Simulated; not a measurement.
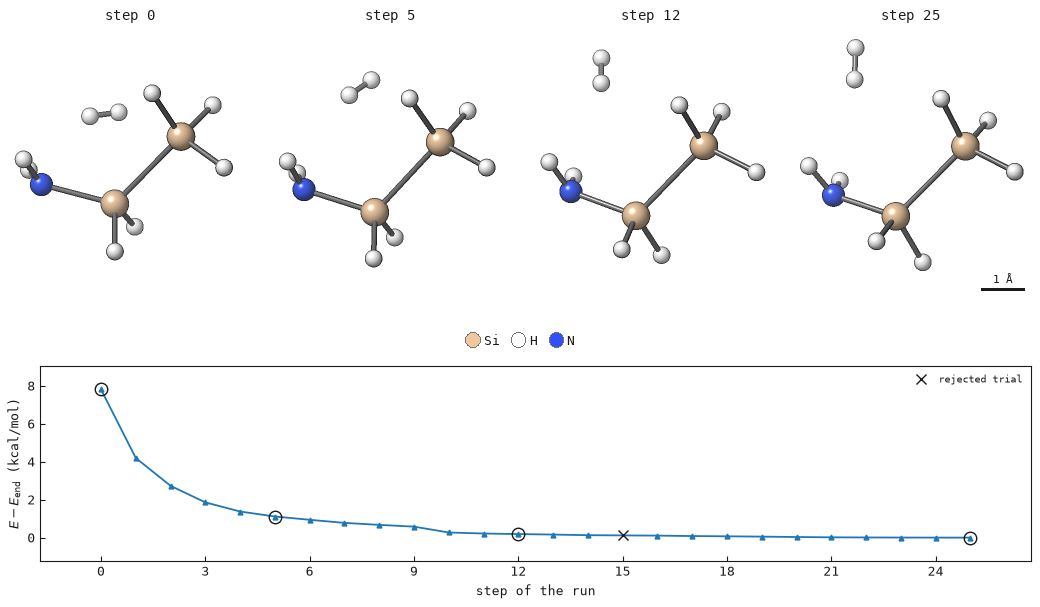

Frames of a relaxation of Si$_{2}$NH$_{9}$, marked on the history of the run. The picture is a ball-and-stick view, seen at a tilt.

The run was meant to prepare an end point of a later path (reaction) calculation, from a guessed geometry; whether the relaxed structure still is that end point isn't judged here.

Theory: RKS PBE/cc-pVDZ.

The input:
```yaml
crystal:
  periodic: [false, false, false]
  atoms:
    - { symbol: Si, position_ang: [-0.623258, 0.301074, -0.60964] }
    - { symbol: H, position_ang: [0.301392, 0.872576, 1.831299] }
    - { symbol: Si, position_ang: [1.688898, -0.243315, -0.433765] }
    - { symbol: H, position_ang: [1.880627, -1.634538, 0.130305] }
    - { symbol: H, position_ang: [2.290474, -0.219213, -1.821148] }
    - { symbol: H, position_ang: [2.476243, 0.722908, 0.42217] }
    - { symbol: H, position_ang: [-0.814282, 1.793156, -0.49706] }
    - { symbol: H, position_ang: [-1.023532, -0.131167, -2.00383] }
    - { symbol: "N", position_ang: [-1.824625, -0.457911, 0.500228] }
    - { symbol: H, position_ang: [-1.690843, -1.449291, 0.728169] }
    - { symbol: H, position_ang: [-2.070455, 0.041514, 1.362552] }
    - { symbol: H, position_ang: [-0.247539, 0.404206, 1.888321] }
basis:
  gaussian: { orbitals: cc-pVDZ }
hamiltonian:
  xc: pbe
relax:
  f_tol: 0.03
  max_steps: 50
```

Launched with:
```bash
dft run input.yaml --threads 2 --pin off --max-ram 3072MiB --backend cpu --events-out ev --progress --plain --runs-dir out
```

What happens along the run?

Answer. The energy falls by 7.81 kcal/mol in 24 accepted moves (25 points after the start). Largest force component: 1.5 eV/Å at the start, 0.014 eV/Å at the end. The line search rejected the trial step at point 15 of the run, counted from 0. The forces were under the threshold at step 11 (counted from 0), but the run went on from there. The atom that moves furthest after the best rigid fit is H2 (1.86 Å). Largest moves by element: H 1.86 Å, N 0.54 Å, Si 0.40 Å. Among the contacts that change: H2–H12 0.724 → 0.770 Å, Si1–N9 1.803 → 1.779 Å, Si1–Si3 2.382 → 2.376 Å. Among the angles between lasting bonds that change: Si3–Si1–H8 105.0° → 108.2°, Si1–N9–H11 118.2° → 115.1°, Si1–Si3–H6 113.7° → 111.2°. Among other motions, groups turn about Si1–Si3 by about 30°, Si1–N9 by about 25°. Cost: 49 s on 2 threads of Intel(R) Xeon(R) Platinum 8175M CPU @ 2.50GHz (Skylake/Cascade Lake), on a shared host, peak memory 0.15 GiB. From step 0 to 5: H2 moves most (0.95 Å), energy −6.70 kcal/mol. From step 5 to 12: H2 moves most (0.81 Å), energy −0.93 kcal/mol. From step 12 to 25: H2 moves most (0.70 Å), energy −0.19 kcal/mol.

| step | E − E(0), kcal/mol | largest force component, eV/Å | note |
| --- | --- | --- | --- |
| 0 | 0.00 | 1.5267 |  |
| 1 | -3.61 | 0.2096 |  |
| 2 | -5.08 | 0.1857 |  |
| 3 | -5.95 | 0.0867 |  |
| 4 | -6.43 | 0.0564 |  |
| 5 | -6.70 | 0.1513 |  |
| 6 | -6.87 | 0.2142 |  |
| 7 | -7.03 | 0.2122 |  |
| 8 | -7.14 | 0.3008 |  |
| 9 | -7.23 | 0.4081 |  |
| 10 | -7.54 | 0.1161 |  |
| 11 | -7.59 | 0.0231 |  |
| 12 | -7.62 | 0.0981 |  |
| 13 | -7.65 | 0.0804 |  |
| 14 | -7.68 | 0.0848 |  |
| 15 | -7.66 | 0.1370 | rejected |
| 16 | -7.70 | 0.0347 |  |
| 17 | -7.73 | 0.0415 |  |
| 18 | -7.74 | 0.1419 |  |
| 19 | -7.76 | 0.0843 |  |
| 20 | -7.78 | 0.0102 |  |
| 21 | -7.79 | 0.0471 |  |
| 22 | -7.80 | 0.0824 |  |
| 23 | -7.80 | 0.0394 |  |
| 24 | -7.81 | 0.0042 |  |
| 25 | -7.81 | 0.0144 |  |
